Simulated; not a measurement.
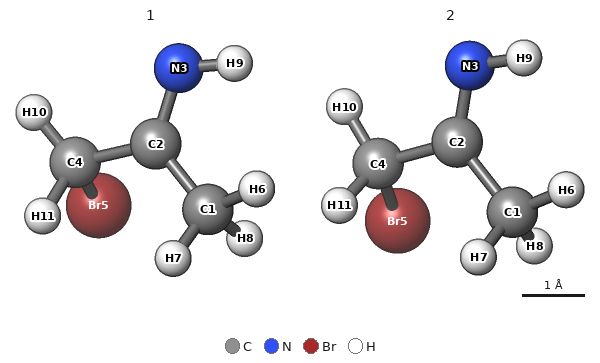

Two geometries of C$_{3}$H$_{6}$BrN, drawn at one scale. One is the start of a relaxation, the other its converged end. Style: ball-and-stick. Shown at a tilt.

Level of theory: RKS PBE0/def2-SVP. Set-up: no spin polarisation; force threshold 0.02 eV/Å; at most 50 steps.

Which geometry has the lower energy?

Structure 2 is the relaxed one. The run was meant to prepare an end point of a later path (hydrogen shift) calculation, from a guessed geometry; whether the relaxed structure still is that end point isn't judged here. Over 7 accepted moves (9 points after the start) the energy falls by 11.0 kcal/mol. The largest force component goes from 4.1 to 0.016 eV/Å. The line search rejected the trial steps at points 2, 7 of the run, counted from 0. H9 moves most after the best rigid fit: 0.33 Å. Largest moves by element: H 0.33 Å, Br 0.25 Å, N 0.19 Å, C 0.10 Å. Among the contacts that change: C4–H11 1.177 → 1.099 Å, C1–C2 1.439 → 1.502 Å, C4–Br5 1.895 → 1.950 Å, N3–H9 0.979 → 1.026 Å. Among the angles between lasting bonds that change: C1–C2–N3 120.1° → 126.3°, C2–C4–H10 115.1° → 109.2°, H6–C1–H8 104.0° → 109.0°.

Run time: the PBE0/def2-SVP relaxation behind this (11 atoms in its input) took 15 s on 2 threads of AMD EPYC 9R45 (Zen 5), with a peak memory of 0.32 GiB. The command was `dft run input.yaml --threads 2 --pin off --max-ram 3072MiB --backend cpu --events-out ev --progress --plain --runs-dir out`. The host was shared with other jobs. The program was a development build.
